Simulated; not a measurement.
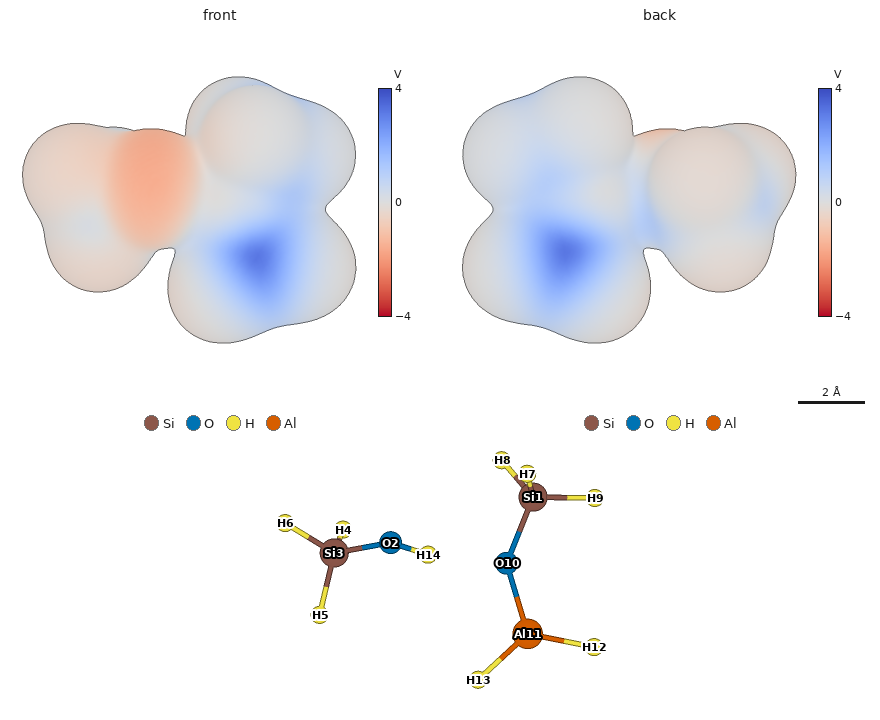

Figure. AlH$_{5}$OSi···H$_{4}$OSi. The electrostatic potential painted on the density surface at 0.001 e/bohr³, seen from the front and from behind; red is negative and blue positive. The bare structure is drawn below in the same view.

Theory: RKS BHLYP/6-31G* in the program.

The calculation's input:

```
crystal:
  periodic: [false, false, false]
  atoms:
    - { symbol: Si, position_ang: [0.141245, -0.543776, -0.395293] }
    - { symbol: O, position_ang: [-0.018298, -0.055209, 2.447557] }
    - { symbol: Si, position_ang: [-1.382858, 0.11737, 3.357103] }
    - { symbol: H, position_ang: [-2.554333, -0.526884, 2.723813] }
    - { symbol: H, position_ang: [-1.210544, -0.488464, 4.696686] }
    - { symbol: H, position_ang: [-1.631965, 1.560448, 3.496337] }
    - { symbol: H, position_ang: [1.214213, 0.400192, -0.054966] }
    - { symbol: H, position_ang: [-1.189691, 0.026449, -0.134312] }
    - { symbol: H, position_ang: [0.224138, -0.817603, -1.850143] }
    - { symbol: O, position_ang: [0.341787, -1.992291, 0.401557] }
    - { symbol: Al, position_ang: [0.531796, -3.673571, 0.247275] }
    - { symbol: H, position_ang: [0.782105, -4.305943, -1.169934] }
    - { symbol: H, position_ang: [0.446108, -4.498555, 1.582169] }
    - { symbol: H, position_ang: [0.356698, -0.951363, 2.343351] }
basis:
  gaussian: { orbitals: "6-31G*" }
hamiltonian:
  xc: { name: BHLYP }
relax:
  f_tol: 0.03
  max_steps: 50
output:
  orbitals: {}
```

Run with:

```sh
dft run input.yaml --threads 2 --pin off --max-ram 3072MiB --backend cpu --events-out ev --progress --plain --runs-dir out
```

The fields are those of the run's last geometry, not of the input's.

Q: Where is the surface potential most negative and most positive?

A: The most negative region (about −1.6 V) lies over O2, the most positive (about +3.0 V) over Al11. O2 is a likely acceptor of a hydrogen bond.

Timing: a run of the BHLYP/6-31G* relaxation behind this (14 atoms in its input) took 1.8 min of wall time on 2 threads of Intel Xeon Platinum 8259CL (Skylake/Cascade Lake), with a peak memory of 0.27 GiB. The host was shared, and the program was a development build.
